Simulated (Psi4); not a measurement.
**Single-point calculation, with input and output: Si2H3F (charge +1)**

System: Si2H3F, charge +1, multiplicity 2.
Method: SVWN-RPA/cc-pVDZ, UKS (Psi4 1.11).

The geometry was optimised with SVWN-RPA/cc-pVDZ.

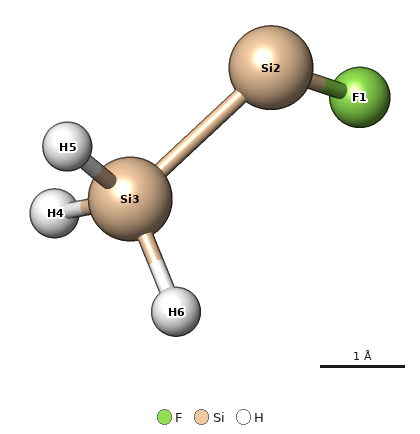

Figure 1. The structure as given in the input (ball-and-stick view, seen at a tilt; atoms are numbered from 1 in the order of the input). Bond lengths as drawn: F–Si 1.66 Å, H–Si 1.51 Å and Si–Si 2.33 Å.

The input (calc.in)
```
memory 1600 mb

molecule mol {
  1 2
  F
  Si 1 R2
  Si 2 R3 1 A3
  H 3 R4 2 A4 1 D4
  H 3 R5 4 A5 2 D5
  H 3 R6 5 A6 4 D6

  R2 = 1.659772
  R3 = 2.333233
  A3 = 115.85203
  R4 = 1.511289
  A4 = 112.48312
  D4 = -61.8994
  R5 = 1.50633
  A5 = 110.43448
  D5 = 112.75422
  R6 = 1.51129
  A6 = 110.43239
  D6 = -120.88584
  units angstrom
  symmetry c1
}

set reference uks

energy("svwn/cc-pVDZ")
```

Hardware: 1 thread of AMD EPYC (Zen 5), 128 GiB of memory available, shared host.

Run as:
```bash
psi4 -n 1 calc.in calc.out
```

The program's output
```
Psi4 1.11 release

   => Loading Basis Set <=

    Name: CC-PVDZ
    Role: ORBITAL
    Keyword: BASIS

         ---------------------------------------------------------
                                   SCF
                              UKS Reference
                        1 Threads,   1525 MiB Core
         ---------------------------------------------------------

  ==> Geometry <==

    Molecular point group: c1
    Full point group: C1

    Geometry (in Angstrom), charge = 1, multiplicity = 2:

       Center              X                  Y                   Z               Mass
    ------------   -----------------  -----------------  -----------------  -----------------
         F            0.000001526826     0.850849250916    -1.669951875317    18.998403162730
         SI           0.000001526826     0.850849250916    -0.010179875317    27.976926534650
         SI           0.000001526826    -1.248881184778     1.007222861907    27.976926534650
         H           -1.231810567383    -2.055785115666     0.667311914164     1.007825032230
         H           -0.000291512853    -0.878488522871     2.467304797633     1.007825032230
         H            1.231988529699    -2.055746222745     0.667849469670     1.007825032230

  Running in c1 symmetry.

  Rotational constants: A =      0.72210  B =      0.10662  C =      0.09614 [cm^-1]
  Rotational constants: A =  21647.97805  B =   3196.32411  C =   2882.27885 [MHz]
  Nuclear repulsion =  130.113997941838761

  Charge       = 1
  Multiplicity = 2
  Electrons    = 39
  Nalpha       = 20
  Nbeta        = 19

  ==> Algorithm <==

  SCF Algorithm Type is DF.
  DIIS enabled.
  MOM disabled.
  Fractional occupation disabled.
  Guess Type is SAD.
  Energy threshold   = 1.00e-06
  Density threshold  = 1.00e-06
  Integral threshold = 1.00e-12

  ==> Primary Basis <==

  Basis Set: CC-PVDZ
    Blend: CC-PVDZ
    Number of shells: 31
    Number of basis functions: 65
    Number of Cartesian functions: 68
    Spherical Harmonics?: true
    Max angular momentum: 2

  ==> DFT Potential <==

   => LibXC <=

    Version 7.1.2

   => Composite Functional: SVWN <=

    Slater exchange
    Vosko, Wilk & Nusair (VWN5_RPA)

    Deriv               =              1
    GGA                 =          FALSE
    Meta                =          FALSE

    Exchange Hybrid     =          FALSE
    MP2 Hybrid          =          FALSE

   => Exchange Functionals <=

    1.0000         XC_LDA_X

   => Correlation Functionals <=

    1.0000   XC_LDA_C_VWN_RPA

   => LibXC Density Thresholds  <==

    XC_LDA_C_VWN_RPA:  1.00E-15
    XC_LDA_X:  1.00E-15

   => Molecular Quadrature <=

    Radial Scheme          =       TREUTLER
    Pruning Scheme         =           NONE
    Nuclear Scheme         =       TREUTLER

    Blocking Scheme        =         OCTREE
    BS radius alpha        =              1
    Pruning alpha          =              1
    Radial Points          =             75
    Spherical Points       =            302
    Total Points           =         129667
    Total Blocks           =           1042
    Max Points             =            256
    Max Functions          =             65
    Weights Tolerance      =       1.00E-15

   => Loading Basis Set <=

    Name: (CC-PVDZ AUX)
    Role: JKFIT
    Keyword: DF_BASIS_SCF

  ==> Integral Setup <==

  DFHelper Memory: AOs need 0.013 GiB; user supplied 1.065 GiB.
  SCF_SUBTYPE=INCORE selected. In-core MEM_DF algorithm will be used.
  Using in-core AOs.

  ==> MemDFJK: Density-Fitted J/K Matrices <==

    J tasked:                   Yes
    K tasked:                    No
    wK tasked:                   No
    Memory [MiB]:              1090
    Algorithm:                 Core
    Schwarz Cutoff:           1E-12
    Mask sparsity (%):       1.5148
    Fitting Condition:        1E-10

   => Auxiliary Basis Set <=

  Basis Set: (CC-PVDZ AUX)
    Blend: CC-PVDZ-JKFIT
    Number of shells: 123
    Number of basis functions: 363
    Number of Cartesian functions: 416
    Spherical Harmonics?: true
    Max angular momentum: 3

  Cached 100.0% of DFT collocation blocks in 0.052 [GiB].

  Minimum eigenvalue in the overlap matrix is 8.9735190795E-03.
  Reciprocal condition number of the overlap matrix is 2.2660135559E-03.
    Using symmetric orthogonalization.

  ==> Pre-Iterations <==

  SCF Guess: Superposition of Atomic Densities via on-the-fly atomic UHF (no occupation information).

   -------------------------
    Irrep   Nso     Nmo
   -------------------------
     A         65      65
   -------------------------
    Total      65      65
   -------------------------

  ==> Iterations <==

                           Total Energy        Delta E     RMS |[F,P]|

   @DF-UKS iter SAD:  -677.97838639722875   -6.77978e+02   0.00000e+00
   @DF-UKS iter   1:  -678.02235884582717   -4.39724e-02   5.58027e-03 DIIS/ADIIS
   @DF-UKS iter   2:  -677.60870365871972    4.13655e-01   1.60949e-02 DIIS/ADIIS
   @DF-UKS iter   3:  -678.08756989777885   -4.78866e-01   2.30162e-03 DIIS/ADIIS
   @DF-UKS iter   4:  -678.10244748121272   -1.48776e-02   1.12131e-03 DIIS/ADIIS
   @DF-UKS iter   5:  -678.10553916503488   -3.09168e-03   2.60419e-04 DIIS/ADIIS
   @DF-UKS iter   6:  -678.10576846220306   -2.29297e-04   6.78534e-05 DIIS
   @DF-UKS iter   7:  -678.10578274705699   -1.42849e-05   9.46435e-06 DIIS
   @DF-UKS iter   8:  -678.10578304581452   -2.98758e-07   4.35388e-06 DIIS
   @DF-UKS iter   9:  -678.10578310489529   -5.90808e-08   1.28611e-06 DIIS
   @DF-UKS iter  10:  -678.10578310854714   -3.65185e-09   1.30676e-07 DIIS
  Energy and wave function converged.

  ==> Post-Iterations <==

   Electrons on quadrature grid:
      Nalpha   =   19.9999815321 ; deviation = -1.847e-05
      Nbeta    =   18.9999813299 ; deviation = -1.867e-05
      Ntotal   =   38.9999628621 ; deviation = -3.714e-05

   @Spin Contamination Metric:   1.381357585E-03
   @S^2 Expected:                7.500000000E-01
   @S^2 Observed:                7.513813576E-01
   @S   Expected:                5.000000000E-01
   @S   Observed:                5.000000000E-01

    Orbital Energies [Eh]
    ---------------------

    Alpha Occupied:

       1A    -65.497926     2A    -65.375396     3A    -24.366981
       4A     -5.384895     5A     -5.278206     6A     -3.830630
       7A     -3.826129     8A     -3.824672     9A     -3.722767
      10A     -3.717197    11A     -3.716984    12A     -1.330303
      13A     -0.775687    14A     -0.712776    15A     -0.632554
      16A     -0.631940    17A     -0.610490    18A     -0.547327
      19A     -0.542530    20A     -0.472064

    Alpha Virtual:

      21A     -0.405410    22A     -0.297878    23A     -0.235270
      24A     -0.206050    25A     -0.190926    26A     -0.184332
      27A     -0.046443    28A     -0.028864    29A     -0.009180
      30A      0.005790    31A      0.016729    32A      0.029135
      33A      0.048337    34A      0.049882    35A      0.078037
      36A      0.078614    37A      0.152370    38A      0.200720
      39A      0.208328    40A      0.224016    41A      0.228733
      42A      0.268636    43A      0.327230    44A      0.348973
      45A      0.552198    46A      0.576448    47A      0.585947
      48A      0.926770    49A      0.945371    50A      0.946583
      51A      0.954976    52A      1.088367    53A      1.093990
      54A      1.208205    55A      1.323986    56A      1.339611
      57A      1.532783    58A      1.666541    59A      1.674691
      60A      1.859051    61A      3.202355    62A      3.203439
      63A      3.238803    64A      3.252135    65A      3.422132

    Beta Occupied:

       1A    -65.495296     2A    -65.374280     3A    -24.364410
       4A     -5.381547     5A     -5.276763     6A     -3.827763
       7A     -3.822770     8A     -3.819039     9A     -3.719814
      10A     -3.716107    11A     -3.715862    12A     -1.325751
      13A     -0.763355    14A     -0.705854    15A     -0.629490
      16A     -0.623717    17A     -0.596996    18A     -0.543025
      19A     -0.539509

    Beta Virtual:

      20A     -0.436962    21A     -0.391473    22A     -0.286919
      23A     -0.219597    24A     -0.197676    25A     -0.185241
      26A     -0.176101    27A     -0.033745    28A     -0.012357
      29A      0.005248    30A      0.021756    31A      0.022165
      32A      0.040909    33A      0.057041    34A      0.058252
      35A      0.087525    36A      0.093087    37A      0.165028
      38A      0.206743    39A      0.212142    40A      0.233204
      41A      0.242157    42A      0.276680    43A      0.344742
      44A      0.359078    45A      0.564616    46A      0.581566
      47A      0.590069    48A      0.929135    49A      0.947692
      50A      0.950859    51A      0.960041    52A      1.091768
      53A      1.098226    54A      1.211420    55A      1.326699
      56A      1.343502    57A      1.536052    58A      1.671087
      59A      1.677314    60A      1.863573    61A      3.207159
      62A      3.208072    63A      3.241548    64A      3.258670
      65A      3.427029

    Final Occupation by Irrep:
              A
    DOCC [    19 ]
    SOCC [     1 ]
    NA   [    20 ]
    NB   [    19 ]

  @DF-UKS Final Energy:  -678.10578310854714

   => Energetics <=

    Nuclear Repulsion Energy =            130.1139979418387611
    One-Electron Energy =               -1192.6596328079872364
    Two-Electron Energy =                 435.2311045623251857
    DFT Exchange-Correlation Energy =     -50.7912528047238112
    Empirical Dispersion Energy =           0.0000000000000000
    VV10 Nonlocal Energy =                  0.0000000000000000
    Total Energy =                       -678.1057831085471435

  UHF NO Occupations:
  HONO-2 :   18  A 1.9998753
  HONO-1 :   19  A 1.9995567
  HONO-0 :   20  A 1.0000000
  LUNO+0 :   21  A 0.0004433
  LUNO+1 :   22  A 0.0001247
  LUNO+2 :   23  A 0.0000553
  LUNO+3 :   24  A 0.0000353

Computation Completed

Properties will be evaluated at   0.000000,   0.000000,   0.000000 [a0]

Properties computed using the SCF density matrix

 Multipole Moments:

 ------------------------------------------------------------------------------------
     Multipole            Electronic (a.u.)      Nuclear  (a.u.)        Total (a.u.)
 ------------------------------------------------------------------------------------

 L = 1.  Multiply by 2.5417464519 to convert [e a0] to [Debye]
 Dipole X            :          0.0001381           -0.0001078            0.0000303
 Dipole Y            :          5.4006967           -5.4893212           -0.0886245
 Dipole Z            :         -4.0946599            5.1617890            1.0671291
 Magnitude           :                                                    1.0708029

 ------------------------------------------------------------------------------------

	total time  =          2 seconds =       0.03 minutes

    Psi4 run time: 0:00:02.91
```

Key numbers

```json
{"quantity": "outcome", "value": "converged"}
{"quantity": "total energy", "value": "−678.105783 hartree"}
{"quantity": "basis functions", "value": "65"}
{"quantity": "⟨S²⟩", "value": "0.751"}
{"quantity": "wall time", "value": "3.9 s"}
{"quantity": "peak memory", "value": "0.3 GiB"}
```
